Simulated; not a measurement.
# Single-point calculation of MgO

- system: MgO (slab, 2 atoms in the cell)
- method: DFT PBE, scalar-relativistic, plane waves, PAW, no spin polarisation

Figures and captions count atoms from 1; the log counts them from 0 in places.

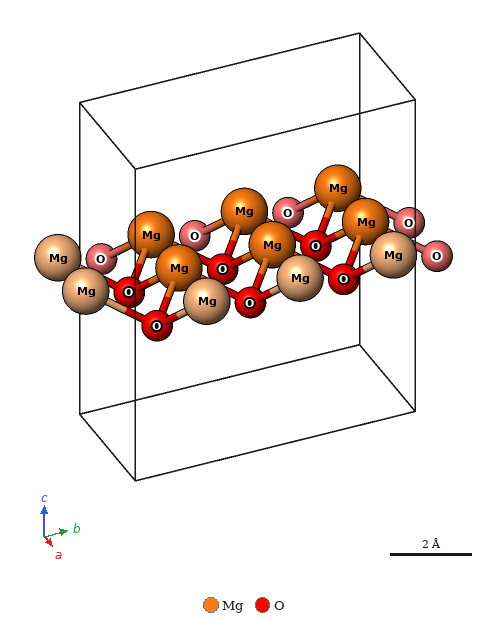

The input geometry (ball-and-stick view of the 2 × 3 repeat of the cell, with the vacuum cut short, seen slightly off an axis; neighbours outside the cell are drawn fainter). An atom can appear more than once, as a periodic image. Near neighbours in the periodic cell (some may lie outside the picture): Mg has 3 O at 2.07 Å; O has 3 Mg at 2.07 Å.

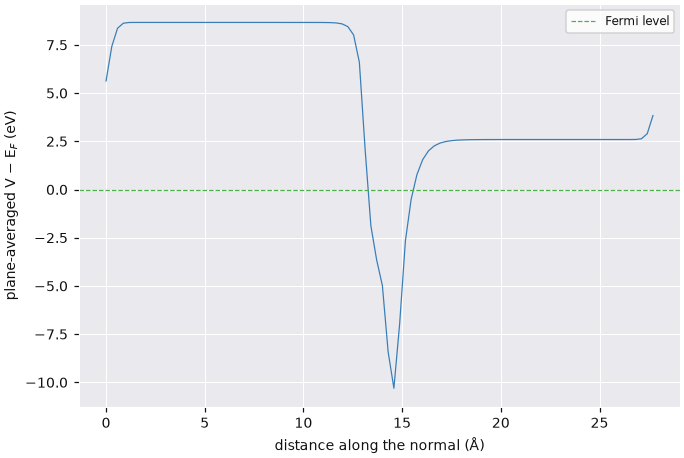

Plane average of the electrostatic potential energy of an electron across the cell, from the Fermi level. The vacuum level lies 2.60 eV above the Fermi level on the upper side and 8.67 eV on the lower.

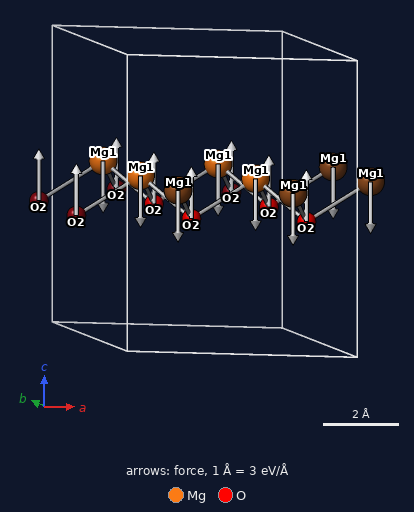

Forces on the atoms as white arrows (ball-and-stick view of the 2 × 2 repeat of the cell, with the vacuum cut short, seen slightly off an axis; neighbours outside the cell are drawn fainter; atoms are numbered from 1 in the order of the input). The largest act on Mg1 (4.27 eV/Å); O2 (4.27 eV/Å). The geometry is not a stationary point of this energy.

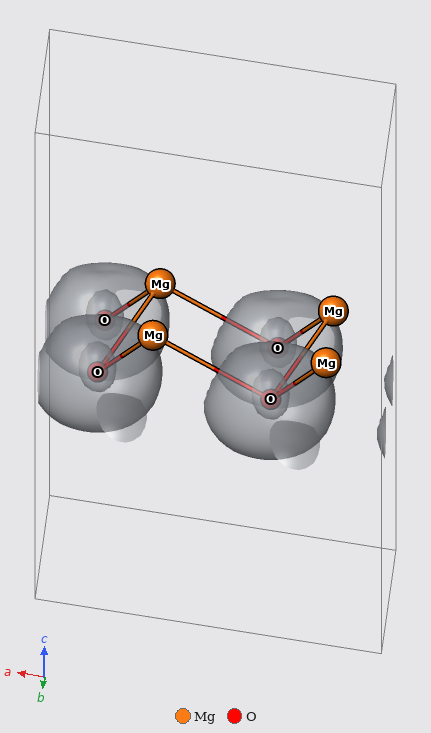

Isosurface of the electron localisation function at 0.65 (grey), seen at an oblique angle. Only the valence region is drawn (cores and ρ < 0.01 e/Å³ removed). Sticks mark near contacts. Values along the shortest contacts: Mg–O (2.07 Å): the ELF is about 0.35 at the midpoint (no shared pair; the contact is polar). In a PAW calculation such maps are meaningful between the atoms, not at the nuclei.

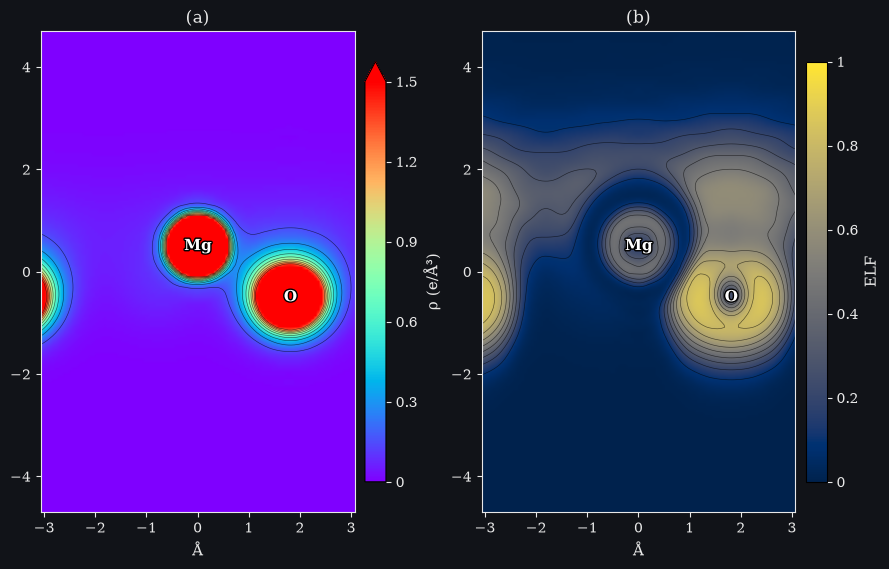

(a) valence charge density (pseudo); (b) ELF on the (110) plane of the calculation cell, a cut from vacuum to vacuum. Mg–O (2.07 Å): ρ is about 0.37 e/Å³ halfway; the ELF is about 0.35 at the midpoint; no shared pair; the contact is polar. The density dies away to nearly zero in the vacuum.

The input that produced these results follows, with the program's output.

**Input**
```yaml
crystal:
  lattice:
    - [3.137, 0.0, 0.0]
    - [-1.5685, 2.7167216917, 0.0]
    - [0.0, 0.0, 28.0]
  atoms:
    - { symbol: Mg, position: [0.3333333333, 0.6666666667, 0.5178571429] }
    - { symbol: O, position: [0.6666666667, 0.3333333333, 0.4821428571] }
  periodic: [true, true, false]
basis:
  ecutwfc: 420
kpoints:
  mp_grid: { grid: [9, 9, 1] }
hamiltonian:
  xc: pbe
scf:
  occupations: { method: gaussian, width: 0.02 }
output:
  forces: true
  stress: true
  eigenvalues: true
  write_density: true
  write_potential: true
  elf: true
  volumetric_format: npy
```

Launch command:
```bash
dft run input.yaml --threads 4 --pin off --max-ram 12288MiB --backend cpu --events-out ev --progress --plain --runs-dir out
```

**Output**
```
Engine: dft, aarch64-unknown-linux-gnu
Pseudopotentials: kind: paw
Pseudopotential: Mg, paw, valence charge 10, recommended cutoff 420 eV (normal), Mg.paw
Pseudopotential: O, paw, valence charge 6, recommended cutoff 420 eV (normal), O.paw
Functional definition: PBE
  parameter kappa = 0.804
  parameter beta = 0.06672455060314922
  exchange = pbe_x(kappa = kappa, mu = beta*pi^2/3)
  correlation = pbe_c(beta = beta)
Crystal: 2 atoms, lattice volume = 238.626 Å³
Basis set: ecut = 420 eV, 4665 PW (Γ), exchange–correlation on 48×48×384 points (8 copies of the dense FFT grid, shifted against one another)
Bands: 12, of which v1, the nominal top of the filled ones, is band 8 counted from 1 (7 counted from 0)
Symmetry: 6 space group operations
Space group: P3m1 (ITA 156), of the structure as read, at distance tolerance 6.2e-5 Å
k-points: 12 of 81 (time reversal used)
Non-local potential: Mg, projectors of the file, l = 0: 3, l = 1: 2, l = 2: 1
Non-local potential: O, projectors of the file, l = 0: 2, l = 1: 2, l = 2: 1
PAW form: soft (Blöchl's): semilocal exchange-correlation on the pseudo side does not see the compensation charge
PAW one-centre angular grid: Mg, 110 points (default); XC on 64 Gauss nodes
PAW one-centre angular grid: O, 110 points (default); XC on 64 Gauss nodes
Initial density: superposition of atomic densities (neutral atoms: chi_scale 0, normalization atom), corrected by the library's trained network
Initial wavefunctions: pseudopotential atomic-orbital guess
Functional: x = pbe(κ = 0.804, μ = 0.2195149727645171), c = pbe(β = 0.06672455060314922)
SCF iter   1: F=—  HF=-2490.950305 eV  |F-HF|=—  |Δ(HF+E_count)|=         —  Δρ=3.09e-3  dr2=7.91e-2  ethr=1.77e-3  ⟨swp⟩=10.1  Hψ=1284  notcnv=0
preconditioner: auto → none  [insulator: Δε(μ)=0.097 eV  Ē_g=6.180 eV  σ=0.020 eV  W_gap=1.00  n_scr=14 (ndim 8)  ℏωp=5.9 eV  f_vac=0.810  D(μ)=0.01/eV (n_scr^D=0)  ε∞_Penn≈1.9]
SCF iter   2: F=—  HF=-2491.062446 eV  |F-HF|=—  |Δ(HF+E_count)|=   1.12e-1  Δρ=1.33e-2  dr2=1.61e0  ethr=4.94e-4  ⟨swp⟩=3.7  Hψ=393  notcnv=0  recentre
preconditioner: auto → LDOS  [insulator: Δε(μ)=0.132 eV  Ē_g=8.701 eV  σ=0.020 eV  W_gap=0.85  n_scr=14 (ndim 8)  ℏωp=6.8 eV  f_vac=0.815  D(μ)=2.85/eV (n_scr^D=12)  ε∞_Penn≈1.6  β→1.0]
SCF iter   3: F=—  HF=-2490.944001 eV  |F-HF|=—  |Δ(HF+E_count)|=   1.18e-1  Δρ=1.93e-3  dr2=3.08e-2  ethr=4.94e-4  ⟨swp⟩=3.6  Hψ=297  notcnv=0
SCF iter   4: F=—  HF=-2490.941802 eV  |F-HF|=—  |Δ(HF+E_count)|=   2.20e-3  Δρ=7.26e-4  dr2=2.25e-3  ethr=1.93e-4  ⟨swp⟩=2.5  Hψ=244  notcnv=0
SCF iter   5: F=—  HF=-2490.941968 eV  |F-HF|=—  |Δ(HF+E_count)|=   1.66e-4  Δρ=3.17e-4  dr2=1.37e-4  ethr=1.41e-5  ⟨swp⟩=4.2  Hψ=327  notcnv=0
SCF iter   6: F=—  HF=-2490.942115 eV  |F-HF|=—  |Δ(HF+E_count)|=   1.47e-4  Δρ=1.56e-4  dr2=5.16e-5  ethr=8.54e-7  ⟨swp⟩=3.8  Hψ=313  notcnv=0
SCF iter   7: F=—  HF=-2490.942154 eV  |F-HF|=—  |Δ(HF+E_count)|=   3.87e-5  Δρ=5.03e-5  dr2=1.10e-5  ethr=3.22e-7  ⟨swp⟩=2.4  Hψ=223  notcnv=0
SCF iter   8: F=—  HF=-2490.942155 eV  |F-HF|=—  |Δ(HF+E_count)|=   9.49e-7  Δρ=1.90e-5  dr2=4.55e-7  ethr=6.90e-8  ⟨swp⟩=2.1  Hψ=226  notcnv=0
SCF iter   9: F=-2490.942155 eV  HF=-2490.942155 eV  |F-HF|=3.72e-8  |Δ(HF+E_count)|=   1.62e-7  Δρ=5.13e-6  dr2=7.69e-8  ethr=6.25e-10  ⟨swp⟩=15.7  Hψ=1273  notcnv=0
SCF 1 converged in 9 iterations: F = -2490.942155 eV  dr2 = 7.69e-8
  greatest PAW one-centre occupation: 1.000 electrons in one spin orbital (limit 2), on the Mg atom at site 0 (counted from 0), in its partial waves of l = 0
WARN: The input density's exchange-correlation potential varies sharply where the density is thin. Do not read a vacuum level from v_tot or v_xc, or from such a field of the output density. On a cell that repeats whose density bears no net charge and no dipole along the vacuum's axis use v_es (v_loc + v_h of the components); under efield.dipole_correction with no amplitude use v_es + v_field, which holds any external_charges[].barrier, or the levels of the report's work_function block, which leave it out; under a non-zero efield.amplitude the vacuum is tilted and has no level; on a cell that repeats and bears such a dipole with no correction it is tilted too, and efield.dipole_correction with no amplitude gives each side of its ramp a level where efield: is served; in a cell that repeats whose density bears a net charge (total_charge, or a fill off its count) it is curved and has none; of a slab under crystal.periodic whose density bears no net charge use v_es, which has a level on each side, short of where the two are joined; of another it falls or rises all the way out and has none; of a slab beside external_charges read slab_vacuum_level instead, which it has where they leave it neutral. The grid or the basis barely resolves most such structure, and the values can differ between equally converged runs; as a rule a tighter scf.convergence.dr2_threshold does not remove it. Where the density itself ripples (under the LDA too) a higher basis.ecutwfc lessens it. The files hold the spikes' plane waves up to the density's cutoff. Files: v_tot and the like, and their columns of v_z.tsv (output.write_potential); v_xc and the like, and their columns of v_comp_z.tsv (output.write_potential_components); where files of the output density stand in their place, no point of their own thin density is over the threshold below, and this is of outcome.potential() and, of a run that writes arrays (npy), the arrays of these names. Measured: with its Gaussian average of σ = 0.25 Å subtracted twice, the exchange-correlation potential is over 0.1 eV at 4 of the grid points where the equally averaged density (valence and model cores) is under 1e-3 e/Å³, and 0.270 eV at the most among them, at an averaged density of 4.5e-7 e/Å³. See output.write_potential in the manual, Limitations
SCF converged after 9 iterations
Free energy (F): -2490.942155 eV
Harris-Foulkes:  -2490.942155 eV  (|F-HF|=3.72e-8)
Internal energy: -2490.941875 eV  (E = F + TS)
E sigma→0 (E₀):  -2490.942015 eV
Entropy (-TS):   -0.000279 eV (-0.140 meV/atom)
Fermi energy:    -5.631533 eV
--- Per-component energies (eV) ---
  E_band       = -521.440207
  E_kinetic    = 247.214273
  E_local      = -18922.758364  (includes V_loc(G=0)·N_el)
  E_nonlocal   = 143.375811
  E_hartree    = 9101.528490
  E_xc         = -101.652725
  E_vxc        = -129.957996  (∫ρ·V_xc dr)
  E_paw        = -449.413454  (= ΣΔE_a)
  E_vpaw       = -62.367132  (= ΣTr[D̂ρ^β])
  E_aug_tail   = 0.002338  (compensation charges beyond the density's cutoff)
  E_ewald      = 7490.761757
  E_smearing   = -0.000279  (= −TS)
  E_closure    = 0.000000  (closes the sum)
  Σ components = -2490.942155   (vs F -2490.942155, Δ=0.00e0)
--- Forces (eV/Å), atoms counted from 1 ---
  atom   1  Mg     0.00000000    -0.00000000    -4.27425076
  atom   2  O      0.00000000     0.00000000     4.27410661
  max |Σ_I F_I| component: 1.44e-4 eV/Å
--- 2D stress c σ (N/m, compression-positive) ---
        0.635119       0.000000       0.000000
        0.000000       0.635119       0.000000
        0.000000       0.000000       0.000000
  P = ½ c Tr σ = 0.6351 N/m
--- Band table (eV; the first three rows and the last of 12) ---
  k-point 0: bands = ["-79.5948", "-46.3880", "-46.3038", "-46.3038", "-21.4880", "-8.8341", "-5.7192", "-5.6315", "-5.6315", "-3.2645 (-3.2775°)", "-2.4187", "-1.2389"]
  k-point 1: bands = ["-79.5945", "-46.3874", "-46.3079", "-46.3048", "-21.4340", "-8.6697", "-6.0316", "-5.6843", "-5.5104", "-3.0127 (-3.0258°)", "-2.1647", "-0.9776"]
  k-point 2: bands = ["-79.5937", "-46.3859", "-46.3182", "-46.3072", "-21.2942", "-8.2429", "-6.6998", "-5.8143", "-5.1102", "-2.2782 (-2.2897°)", "-1.4209", "-0.2315"]
  k-point 11: bands = ["-79.5918", "-46.3822", "-46.3302", "-46.3258", "-20.9417", "-7.4381", "-7.2786", "-6.6391", "-1.4473", "-1.0799", "-0.3264", "3.1195"]
  ° read free of the cell's end (the report's vacuum.weakly_bound_levels)
```

**Key numbers**

```json
{"quantity": "outcome", "value": "converged"}
{"quantity": "electrons treated", "value": "16"}
{"quantity": "free energy", "value": "−2490.9422 eV"}
{"quantity": "work function, top face", "value": "2.60 eV"}
{"quantity": "work function, bottom face", "value": "8.67 eV"}
{"quantity": "Fermi energy", "value": "−5.632 eV"}
{"quantity": "gap on the k-point mesh", "value": "none (metallic)"}
{"quantity": "work function (upper face)", "value": "2.60 eV"}
{"quantity": "largest force (length of the vector)", "value": "4.274 eV/Å"}
{"quantity": "hardware", "value": "4 threads of Arm Neoverse N1, 98 GiB of memory available, shared host"}
{"quantity": "wall time", "value": "3.1 s (CPU time 9.8 s)"}
{"quantity": "peak memory", "value": "0.48 GiB"}
```

**Remarks**

Warnings of the run: the exchange-correlation potential is rough where the density is thin.
